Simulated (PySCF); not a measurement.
# C4H6N, doublet, SMILES `C#CC(C)[NH]`: electronic structure

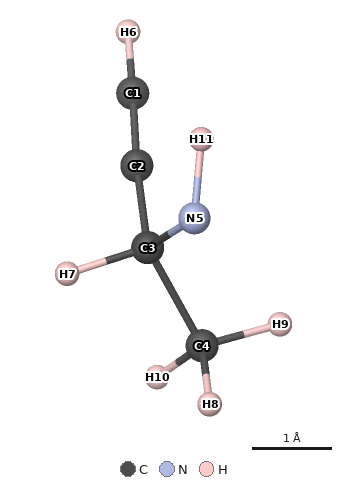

The molecule, with its atoms numbered as below. No frequency check shows the geometry to be a minimum.

Geometry (Å), atoms numbered from 1:

```
C1      -2.1641   -0.1661   -0.1064
C2      -0.9924   -0.0794    0.1302
C3       0.4333    0.1331    0.3392
C4       1.2625   -1.0735   -0.1543
N5       0.9625    1.3274   -0.1603
H6      -3.1899   -0.2781   -0.2980
H7       0.5974    0.1717    1.4393
H8       2.3165   -0.8687    0.0068
H9       1.0896   -1.2140   -1.2182
H10      0.9726   -1.9747    0.3794
H11      0.2408    1.9871   -0.4396
```

### 1. Bonding charge

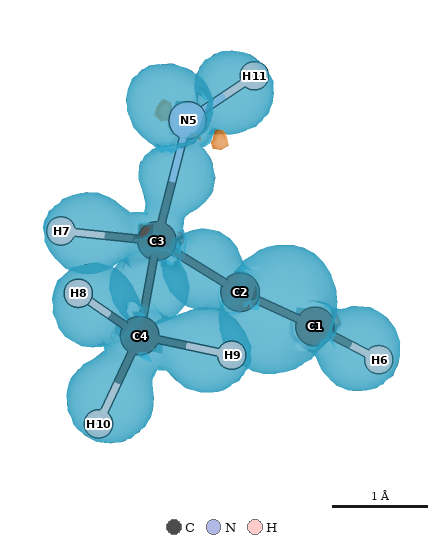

Deformation density (molecule less spherical, spin-averaged free atoms at the same positions), surfaces at ±0.2 e/Å³; light blue: gain, orange: loss.

PySCF calculation, HF/6-311+G**, gas phase; geometry: GFN2-xTB. The stability of the open-shell solution wasn't checked. GFN2-xTB doesn't know the spin state, so this open-shell geometry is rough.

**Describe the bonding that the map shows.**

The five largest and four smallest: C1–C2: +0.90 e/Å³ at the bond critical point (bond length 1.20 Å). N5–H11: +0.82 e/Å³ at the bond critical point (bond length 1.02 Å). C1–H6: +0.78 e/Å³ at the bond critical point (bond length 1.05 Å). C4–H8: +0.72 e/Å³ at the bond critical point (bond length 1.09 Å). C4–H9: +0.71 e/Å³ at the bond critical point (bond length 1.09 Å). C3–H7: +0.69 e/Å³ at the bond critical point (bond length 1.11 Å). C2–C3: +0.59 e/Å³ at the bond critical point (bond length 1.46 Å). C3–C4: +0.56 e/Å³ at the bond critical point (bond length 1.54 Å). C3–N5: +0.47 e/Å³ at the bond critical point (bond length 1.40 Å). In all, 2.9 electrons gather in the regions of gain relative to the promolecule.

**Where do the Hirshfeld charges lie?**

The highest Hirshfeld charge is on H11 (+0.13 e), the lowest on N5 (−0.17 e).

### 2. Bond critical points

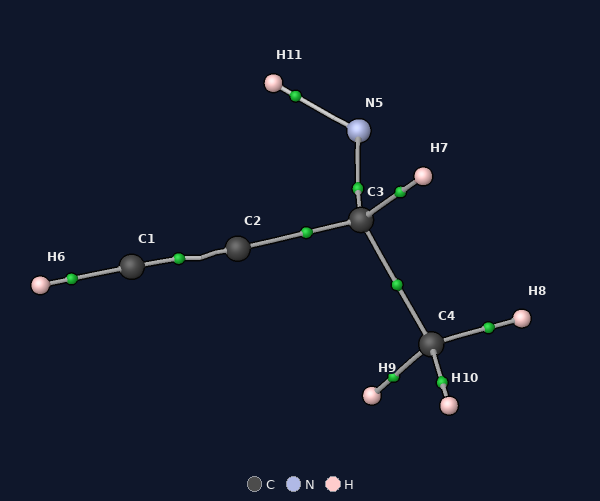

Molecular graph of the electron density (QTAIM): bond paths, bond critical points (green), ring points (magenta, if any); weak paths are dashed.

**How many critical points of each kind are there, and does the count close?**

11 nuclei, 10 bond, 0 ring and 0 cage critical points: 11 − 10 + 0 − 0 = 1, as the Poincaré–Hopf relation requires.

**Tabulate density, Laplacian, ellipticity and energy density at the bond critical points (atomic units).**

```json
{"bond": "C1–C2", "length (Å)": "1.198", "ρ (a.u.)": "0.409", "∇²ρ (a.u.)": "−1.21", "ε": "0.01", "H (a.u.)": "−0.618"}
{"bond": "N5–H11", "length (Å)": "1.017", "ρ (a.u.)": "0.346", "∇²ρ (a.u.)": "−1.73", "ε": "0.01", "H (a.u.)": "−0.485"}
{"bond": "C3–N5", "length (Å)": "1.398", "ρ (a.u.)": "0.310", "∇²ρ (a.u.)": "−0.95", "ε": "0.08", "H (a.u.)": "−0.458"}
{"bond": "C1–H6", "length (Å)": "1.050", "ρ (a.u.)": "0.301", "∇²ρ (a.u.)": "−1.18", "ε": "0.00", "H (a.u.)": "−0.328"}
{"bond": "C4–H8", "length (Å)": "1.086", "ρ (a.u.)": "0.285", "∇²ρ (a.u.)": "−1.04", "ε": "0.01", "H (a.u.)": "−0.300"}
{"bond": "C4–H9", "length (Å)": "1.087", "ρ (a.u.)": "0.284", "∇²ρ (a.u.)": "−1.03", "ε": "0.01", "H (a.u.)": "−0.299"}
{"bond": "C4–H10", "length (Å)": "1.087", "ρ (a.u.)": "0.284", "∇²ρ (a.u.)": "−1.03", "ε": "0.01", "H (a.u.)": "−0.299"}
{"bond": "C2–C3", "length (Å)": "1.457", "ρ (a.u.)": "0.280", "∇²ρ (a.u.)": "−0.87", "ε": "0.04", "H (a.u.)": "−0.294"}
{"bond": "C3–H7", "length (Å)": "1.113", "ρ (a.u.)": "0.274", "∇²ρ (a.u.)": "−0.96", "ε": "0.03", "H (a.u.)": "−0.276"}
{"bond": "C3–C4", "length (Å)": "1.545", "ρ (a.u.)": "0.247", "∇²ρ (a.u.)": "−0.65", "ε": "0.04", "H (a.u.)": "−0.212"}
```

**What kind of interaction is C1–H6?**

Shared-shell (covalent): ρ = 0.301, ∇²ρ = −1.18, H = −0.328 a.u.

### 3. Local ionisation energy

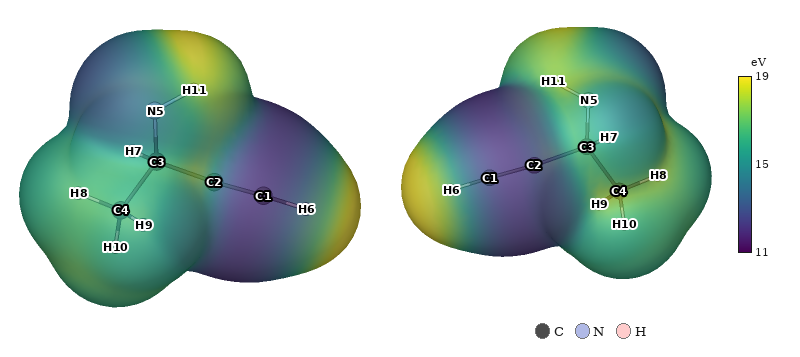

Average local ionisation energy on the surface of electron density 0.001 a.u. (back view left, front view right).

**Locate the minima of the map.**

The lowest value is 11.9 eV, off the C1–C2 bond (2.2 Å from its atoms). Further minima include 13.0 eV, 2.0 Å from N5; 15.1 eV, 1.4 Å from H7; 15.6 eV, 1.4 Å from H9. For comparison, the highest occupied orbital lies at −10.6 eV.

### 4. Spin density

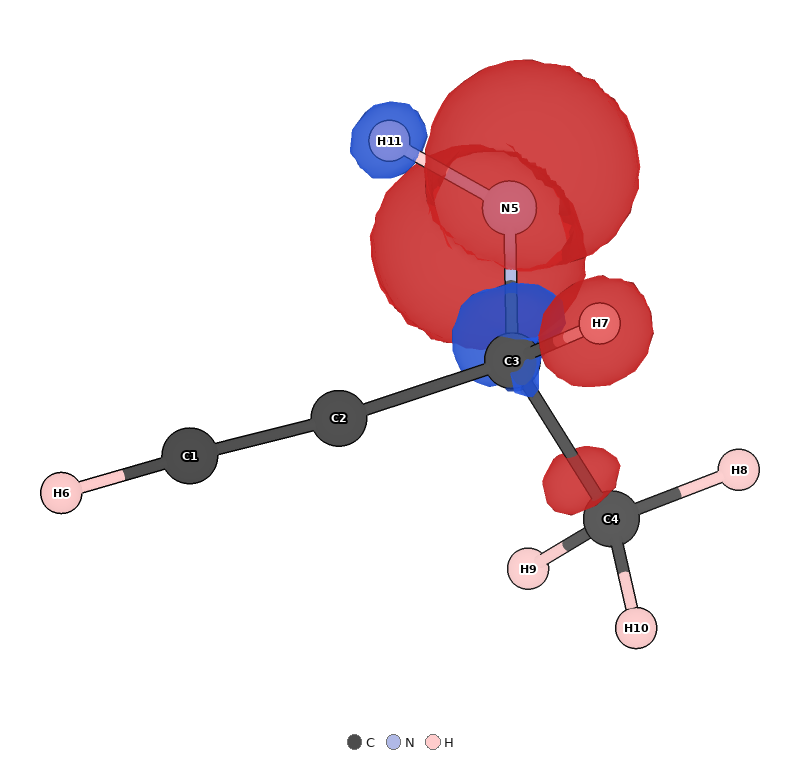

Spin density ρα − ρβ at ±0.05 e/Å³ (red: excess α, blue: excess β).

**Give the atomic spin populations that go with this picture.**

Hirshfeld spin populations: N5 +0.86, H7 +0.05 and C2 +0.04. Spin polarisation leaves negative spin on C1 (−0.04). ⟨S²⟩ = 0.76, against 0.75 for a pure state. The picture also shows regions of β spin from spin polarisation; the Hirshfeld sums, whose atoms overlap, net them against the α spin of neighbours.

### 5. Removing or adding an electron

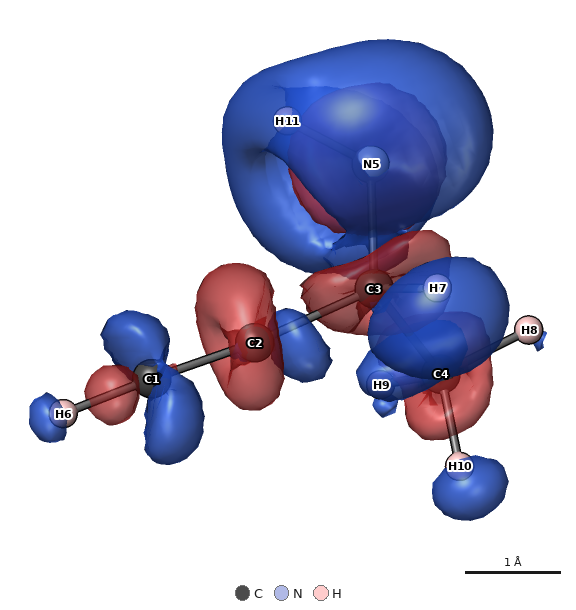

Fukui function f⁺ = ρ(N+1) − ρ(N) at fixed geometry, surfaces at ±0.02 e/Å³ (blue positive, red negative).

Computed with PySCF, PBE0/aug-cc-pVDZ, geometry: GFN2-xTB. GFN2-xTB doesn't know the spin state, so this open-shell geometry is rough.

**Which atoms respond most to the addition of an electron?**

f⁺ (Hirshfeld-condensed) is largest on N5 (0.38); the vertical electron affinity is 0.76 eV (to the singlet anion, which needn't be its lowest state; the anion's highest orbital has positive energy, so this value and f⁺ depend on the basis). Condensed values hint at sites of nucleophilic attack but needn't mark the atom that reacts. Orbital relaxation makes it negative in places (0.28 e in all).

| atom | f⁺ | charge |
| --- | --- | --- |
| C1 | +0.10 | −0.12 |
| C2 | 0.00 | −0.05 |
| C3 | +0.06 | +0.01 |
| C4 | +0.05 | −0.12 |
| N5 | +0.38 | −0.15 |
| H6 | +0.05 | +0.09 |
| H7 | +0.09 | +0.07 |
| H8 | +0.04 | +0.05 |
| H9 | +0.05 | +0.05 |
| H10 | +0.06 | +0.05 |
| H11 | +0.13 | +0.11 |

The PySCF runs shown took 10 s and 2.9 min on 1 thread of Intel(R) Xeon(R) Processor @ 2.50GHz (Skylake/Cascade Lake), on a shared host.
